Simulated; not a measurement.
Single-point calculation of K₇NaCl₈

- system: K₇NaCl₈ (disordered cell, 16 atoms in the cell)
- method: DFT PBE, scalar-relativistic, plane waves, PAW, no spin polarisation

It belongs to a series of runs on one base structure; here: last frame at 1150 K on a finer mesh. Figures and captions count atoms from 1; the log counts them from 0 in places.

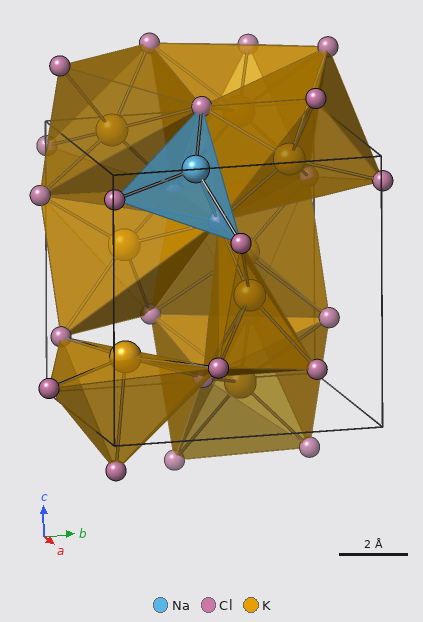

The structure (polyhedral view of the cell of the calculation, seen slightly off an axis; polyhedra are completed across the faces of the cell).

**Input file**
```yaml
crystal:
  lattice:
    - [8.055211, 0.052398, -0.074907]
    - [0.052398, 8.143938, 0.086674]
    - [-0.074907, 0.086674, 8.138414]
  atoms:
    - { symbol: Na, position: [0.6461492769, 0.3970860645, 0.9242607481] }
    - { symbol: Cl, position: [0.3895343436, 0.5446839215, 0.669152629] }
    - { symbol: Cl, position: [0.8709049181, 0.5080181981, 0.686852257] }
    - { symbol: Cl, position: [0.7912091039, 0.8096144979, 0.184599141] }
    - { symbol: Cl, position: [0.9869278208, 0.3924366718, 0.257432509] }
    - { symbol: Cl, position: [0.3088840651, 0.9768355791, 0.2671631813] }
    - { symbol: Cl, position: [0.6740294349, 0.0871320237, 0.8378780699] }
    - { symbol: Cl, position: [0.355735328, 0.4937163662, 0.0900098495] }
    - { symbol: Cl, position: [0.1620215232, 0.9384519512, 0.762370125] }
    - { symbol: K, position: [0.1026139191, 0.7102598254, 0.4877472353] }
    - { symbol: K, position: [0.1862899377, 0.2449954151, 0.5636248812] }
    - { symbol: K, position: [0.0594023378, 0.7071186684, 0.9981614445] }
    - { symbol: K, position: [0.6291810161, 0.1362454697, 0.2459262651] }
    - { symbol: K, position: [0.0880797421, 0.225665711, 0.9689447877] }
    - { symbol: K, position: [0.6588560899, 0.5931203854, 0.4468657891] }
    - { symbol: K, position: [0.5124764944, 0.7793845589, 0.907270023] }
basis:
  ecutwfc: 420
kpoints:
  mp_grid: { grid: [3, 3, 3] }
hamiltonian:
  xc: pbe
scf:
  occupations: { method: fermi_dirac, width: 0.0991 }
output:
  forces: true
  stress: true
  eigenvalues: true
  populations: true
  write_density: true
  write_potential: true
  elf: true
  volumetric_format: npy
```

Machine: 2 threads of Arm Neoverse V1, 24 GiB of memory available, shared host.

Run as:
```bash
dft run input.yaml --threads 2 --pin off --max-ram 5120MiB --backend cpu --events-out ev --progress --plain --runs-dir out
```

**Output**
```
Engine: dft, aarch64-unknown-linux-gnu
Pseudopotentials: kind: paw
Pseudopotential: Na, paw, valence charge 9, recommended cutoff 420 eV (normal), Na.paw
Pseudopotential: Cl, paw, valence charge 7, recommended cutoff 420 eV (normal), Cl.paw
Pseudopotential: K, paw, valence charge 9, recommended cutoff 420 eV (normal), K.paw
Functional definition: PBE
  parameter kappa = 0.804
  parameter beta = 0.06672455060314922
  exchange = pbe_x(kappa = kappa, mu = beta*pi^2/3)
  correlation = pbe_c(beta = beta)
Crystal: 16 atoms, lattice volume = 533.760 Å³
Basis set: ecut = 420 eV, 10441 PW (Γ), exchange–correlation on 108×120×120 points (8 copies of the dense FFT grid, shifted against one another)
Bands: 80, of which v1, the nominal top of the filled ones, is band 64 counted from 1 (63 counted from 0)
Symmetry: 1 space group operations
Space group: P1 (ITA 1), of the structure as read, at distance tolerance 8.1e-5 Å
k-points: 14 of 27 (time reversal used)
Non-local potential: Na, projectors of the file, l = 0: 3, l = 1: 2, l = 2: 1
Non-local potential: Cl, projectors of the file, l = 0: 2, l = 1: 2, l = 2: 2
Non-local potential: K, projectors of the file, l = 0: 3, l = 1: 2, l = 2: 2
PAW form: soft (Blöchl's): semilocal exchange-correlation on the pseudo side does not see the compensation charge
PAW one-centre angular grid: Na, 110 points (default); XC on 64 Gauss nodes
PAW one-centre angular grid: Cl, 110 points (default); XC on 64 Gauss nodes
PAW one-centre angular grid: K, 110 points (default); XC on 64 Gauss nodes
Initial density: superposition of atomic densities (neutral atoms: chi_scale 0, normalization atom), corrected by the library's trained network
Initial wavefunctions: pseudopotential atomic-orbital guess
Functional: x = pbe(κ = 0.804, μ = 0.2195149727645171), c = pbe(β = 0.06672455060314922)
SCF iter   1: F=—  HF=-20914.643322 eV  |F-HF|=—  |Δ(HF+E_count)|=         —  Δρ=6.17e-4  dr2=6.47e-3  ethr=1.77e-3  ⟨swp⟩=10.2  Hψ=5767  notcnv=0  defer=5
preconditioner: auto → Resta (q_TF=auto, 2.150 Å⁻¹)  ε∞=2.5  [insulator: Δε(μ)=4.008 eV  Ē_g=13.627 eV  σ=0.099 eV  W_gap=1.00  n_scr=80 (ndim 8)  ℏωp=16.5 eV  f_vac=0.171  D(μ)=0.00/eV (n_scr^D=0)  ε∞_Penn≈2.5]
SCF iter   2: F=—  HF=-20914.641639 eV  |F-HF|=—  |Δ(HF+E_count)|=   1.68e-3  Δρ=2.79e-4  dr2=1.47e-3  ethr=5.05e-6  ⟨swp⟩=2.0  Hψ=1891  notcnv=0  defer=5
SCF iter   3: F=—  HF=-20914.641555 eV  |F-HF|=—  |Δ(HF+E_count)|=   8.39e-5  Δρ=9.61e-5  dr2=1.78e-4  ethr=1.15e-6  ⟨swp⟩=2.0  Hψ=1320  notcnv=0  defer=5
SCF iter   4: F=—  HF=-20914.641563 eV  |F-HF|=—  |Δ(HF+E_count)|=   8.62e-6  Δρ=2.94e-5  dr2=6.02e-6  ethr=1.39e-7  ⟨swp⟩=2.0  Hψ=1613  notcnv=0  defer=5
SCF iter   5: F=—  HF=-20914.642162 eV  |F-HF|=—  |Δ(HF+E_count)|=   5.99e-4  Δρ=9.77e-6  dr2=6.16e-7  ethr=4.70e-9  ⟨swp⟩=2.0  Hψ=1880  notcnv=0  defer=5
SCF iter   6: F=-20914.642162 eV  HF=-20914.642162 eV  |F-HF|=2.76e-8  |Δ(HF+E_count)|=   3.21e-7  Δρ=2.22e-6  dr2=2.62e-8  ethr=7.81e-11  ⟨swp⟩=16.5  Hψ=8710  notcnv=0
SCF 1 converged in 6 iterations: F = -20914.642162 eV  dr2 = 2.62e-8
  greatest PAW one-centre occupation: 0.999 electrons in one spin orbital (limit 2), on the Na atom at site 0 (counted from 0), in its partial waves of l = 0
SCF converged after 6 iterations
Free energy (F): -20914.642162 eV
Harris-Foulkes:  -20914.642162 eV  (|F-HF|=2.76e-8)
Internal energy: -20914.642162 eV  (E = F + TS)
E sigma→0 (E₀):  -20914.642162 eV
Fermi energy:    2.931635 eV
--- Per-component energies (eV) ---
  E_band       = -1252.062661
  E_kinetic    = 3198.300368
  E_local      = -8419.087572  (includes V_loc(G=0)·N_el)
  E_nonlocal   = 431.482661
  E_hartree    = 2972.386814
  E_xc         = -1849.790412
  E_vxc        = -2190.253639  (∫ρ·V_xc dr)
  E_paw        = -11010.843167  (= ΣΔE_a)
  E_vpaw       = -217.277131  (= ΣTr[D̂ρ^β])
  E_aug_tail   = 0.000660  (compensation charges beyond the density's cutoff)
  E_ewald      = -6237.091514
  E_smearing   = -0.000000  (= −TS)
  E_closure    = -0.000000  (closes the sum)
  Σ components = -20914.642162   (vs F -20914.642162, Δ=0.00e0)
--- Forces (eV/Å), atoms counted from 1 ---
  atom   1  Na    -0.28193942    -0.00478177    -0.46604333
  atom   2  Cl    -0.10254745    -0.46991195    -0.16526468
  atom   3  Cl     0.70795454    -0.38006999     1.40464898
  atom   4  Cl    -0.27362349     0.16447839     0.40949872
  atom   5  Cl    -0.80901035    -0.02201257     0.25405058
  atom   6  Cl    -0.24930185    -0.02008738     0.02565897
  atom   7  Cl     0.15820570     0.57321442     0.12299541
  atom   8  Cl     0.80778084    -0.39159243     0.25943018
  atom   9  Cl     0.20264454     0.37151518    -0.21225600
  atom  10  K      0.19774528     0.25090585    -0.47289448
  atom  11  K      0.03259737    -0.04900726    -0.56635497
  atom  12  K      0.15926439    -0.37774641     0.08742501
  atom  13  K      0.12110869    -0.12733754    -0.01280954
  atom  14  K      0.17515324    -0.21221146     0.21975624
  atom  15  K     -0.68295917     0.24158916    -1.12830610
  atom  16  K     -0.16307392     0.45304898     0.24038405
  max |Σ_I F_I| component: 8.09e-5 eV/Å
--- Stress (GPa, compression-positive) ---
        0.960773      -0.013144      -0.803945
       -0.013144       1.465872      -0.725951
       -0.803945      -0.725951       1.450873
  P = ⅓ Tr σ = 1.2925 GPa (12.925 kbar)
--- Band table (eV; the first three rows and the last of 14) ---
  k-point 0: bands = ["-49.6284", "-27.7700", "-27.5703", "-27.4524", "-27.1990", "-27.0992", "-26.9580", "-26.8668", "-21.5801", "-21.5469", "-21.5081", "-12.4725", "-12.1957", "-12.1410", "-11.9263", "-11.8018", "-11.6543", "-11.5556", "-11.4917", "-11.2535", "-11.1881", "-11.1598", "-11.0254", "-10.9896", "-10.9459", "-10.9193", "-10.8698", "-10.8060", "-10.7645", "-10.6334", "-10.5912", "-10.5909", "-10.5537", "-10.4967", "-10.4574", "-10.3867", "-10.3490", "-10.2740", "-10.1834", "-10.1259", "-1.0347", "-0.8375", "-0.7338", "-0.6901", "-0.5006", "-0.4065", "-0.3658", "-0.2828", "-0.1841", "-0.1611", "-0.0901", "-0.0637", "-0.0579", "-0.0246", "0.1077", "0.1890", "0.2452", "0.3591", "0.4822", "0.4990", "0.5650", "0.6305", "0.7120", "0.7462", "4.7495", "6.4897", "6.8411", "7.0729", "7.3623", "7.4908", "7.6064", "7.6495", "7.8793", "7.9158", "8.0743", "8.0961", "8.2724", "8.3563", "8.5078", "8.6291"]
  k-point 1: bands = ["-49.6284", "-27.7700", "-27.5701", "-27.4525", "-27.1990", "-27.0991", "-26.9581", "-26.8668", "-21.5801", "-21.5469", "-21.5081", "-12.4711", "-12.1552", "-12.1145", "-11.9703", "-11.8460", "-11.6565", "-11.5469", "-11.4956", "-11.2487", "-11.1968", "-11.1756", "-11.0525", "-11.0151", "-10.9329", "-10.9009", "-10.8434", "-10.8057", "-10.7096", "-10.6279", "-10.6078", "-10.5797", "-10.5331", "-10.5097", "-10.4436", "-10.3925", "-10.3715", "-10.2584", "-10.1985", "-10.1440", "-0.9966", "-0.7815", "-0.7225", "-0.6274", "-0.4603", "-0.4453", "-0.3858", "-0.2616", "-0.1865", "-0.1696", "-0.1025", "-0.0829", "-0.0664", "-0.0280", "0.1103", "0.1510", "0.2358", "0.3441", "0.4410", "0.4779", "0.5356", "0.6354", "0.6552", "0.7211", "5.1674", "6.0462", "7.0176", "7.0950", "7.3394", "7.4922", "7.5843", "7.7059", "7.7351", "8.0145", "8.1471", "8.2534", "8.2809", "8.4166", "8.5411", "8.5942"]
  k-point 2: bands = ["-49.6284", "-27.7700", "-27.5702", "-27.4523", "-27.1990", "-27.0992", "-26.9580", "-26.8668", "-21.5801", "-21.5469", "-21.5081", "-12.4728", "-12.2014", "-12.0889", "-11.9383", "-11.8558", "-11.6461", "-11.5667", "-11.4871", "-11.2613", "-11.1908", "-11.1504", "-11.0266", "-10.9850", "-10.9458", "-10.9183", "-10.8698", "-10.7983", "-10.7271", "-10.6343", "-10.5993", "-10.5827", "-10.5579", "-10.5028", "-10.4605", "-10.3877", "-10.3509", "-10.2724", "-10.1997", "-10.1265", "-1.0464", "-0.8380", "-0.7023", "-0.6287", "-0.4802", "-0.4346", "-0.3544", "-0.3122", "-0.1953", "-0.1297", "-0.1014", "-0.0666", "-0.0231", "0.0139", "0.0876", "0.1581", "0.2193", "0.3461", "0.4380", "0.5069", "0.5722", "0.6013", "0.6803", "0.7460", "5.1485", "6.1607", "6.6403", "7.0233", "7.3600", "7.5328", "7.5813", "7.7267", "7.8314", "7.9582", "8.0526", "8.1269", "8.2666", "8.3582", "8.5085", "8.5981"]
  k-point 13: bands = ["-49.6284", "-27.7700", "-27.5701", "-27.4525", "-27.1989", "-27.0993", "-26.9579", "-26.8670", "-21.5801", "-21.5469", "-21.5081", "-12.4688", "-12.1680", "-12.0680", "-11.9746", "-11.8720", "-11.6725", "-11.5472", "-11.4787", "-11.2517", "-11.1997", "-11.1683", "-11.0517", "-11.0038", "-10.9524", "-10.9064", "-10.8582", "-10.7960", "-10.7104", "-10.6563", "-10.6095", "-10.5667", "-10.5246", "-10.5053", "-10.4515", "-10.3900", "-10.3752", "-10.2379", "-10.1936", "-10.1463", "-0.9418", "-0.7358", "-0.6506", "-0.5611", "-0.4998", "-0.4447", "-0.3811", "-0.3207", "-0.2473", "-0.1856", "-0.1244", "-0.0799", "-0.0414", "0.0334", "0.1001", "0.1781", "0.1957", "0.3107", "0.4002", "0.4474", "0.5121", "0.5725", "0.6632", "0.6937", "5.7240", "6.2316", "6.5557", "6.8830", "7.0746", "7.4363", "7.6319", "7.7179", "7.8518", "7.9743", "8.0627", "8.2085", "8.2764", "8.3801", "8.5612", "8.5848"]
--- Löwdin populations: 16 sites ---
  site symbol       q [e]
     0     Na      8.2825
     1     Cl      7.7163
     2     Cl      7.7077
     3     Cl      7.7206
     4     Cl      7.7147
     5     Cl      7.7212
     6     Cl      7.7134
     7     Cl      7.7007
     8     Cl      7.7278
     9      K      8.2208
    10      K      8.2092
    11      K      8.2274
    12      K      8.1993
    13      K      8.2182
    14      K      8.2088
    15      K      8.2244
  spilling = 0.003806 (of n_electrons = 128.000000)
```

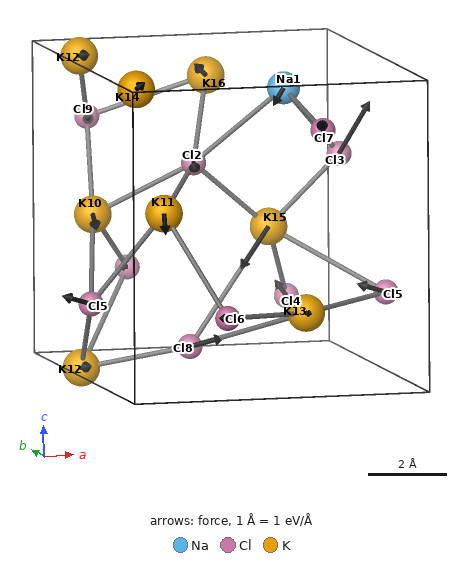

Forces on the atoms as black arrows (ball-and-stick view of the cell of the calculation, seen slightly off an axis; atoms are numbered from 1 in the order of the input). The largest act on Cl3 (1.62 eV/Å); K15 (1.34 eV/Å); Cl8 (0.93 eV/Å); Cl5 (0.85 eV/Å), among others. The geometry is not a stationary point of this energy.

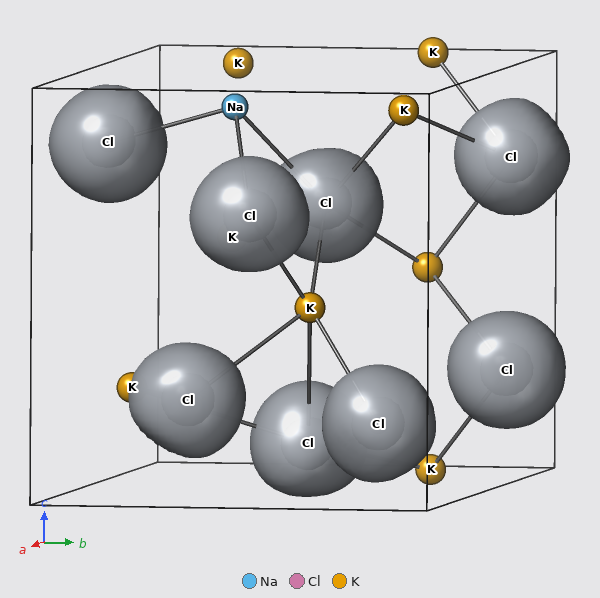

Isosurface of the ELF at 0.8 (grey), seen slightly off an axis. Core shells and regions of very low density are left out. Sticks mark near contacts. The outline is the calculation cell. Values along the shortest contacts: Na–Cl (2.64 Å): the ELF is about 0.45 at the midpoint (ionic bonding with no shared pair). Core electrons are frozen (PAW), so the fields are smoothed inside the atomic spheres.

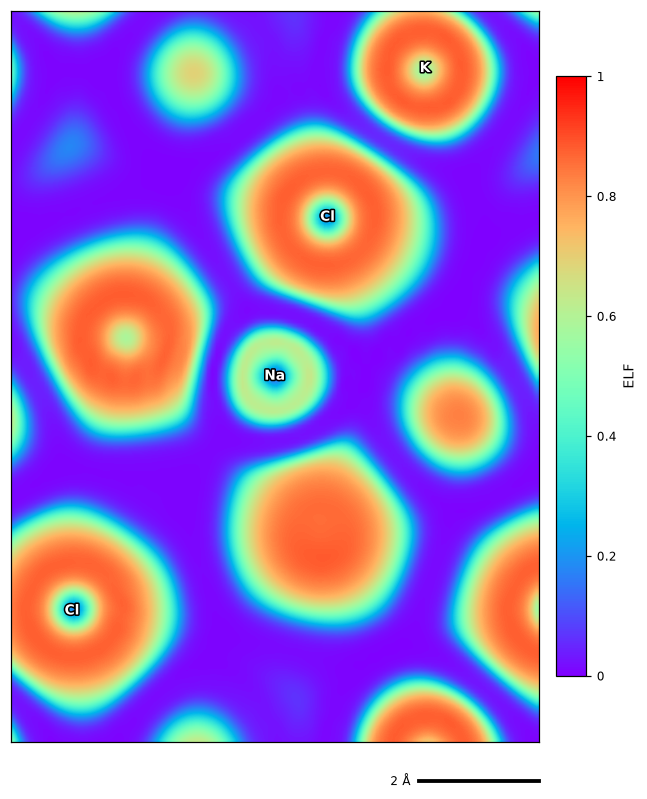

ELF on the (101) plane of the calculation cell. Atoms in the plane: Na, Cl and K. The strong features right at Na and K lie inside the PAW spheres (semicore, d or f shells) and say nothing about bonding.

**Results in brief**

```csv
quantity,value
outcome,converged
electrons treated,128
free energy,−20914.6422 eV
Fermi energy,2.932 eV
gap on the k-point mesh,4.00 eV
pressure,1.29 GPa
largest force (length of the vector),1.618 eV/Å
wall time,50 s (CPU time 97 s)
peak memory,1 GiB
```
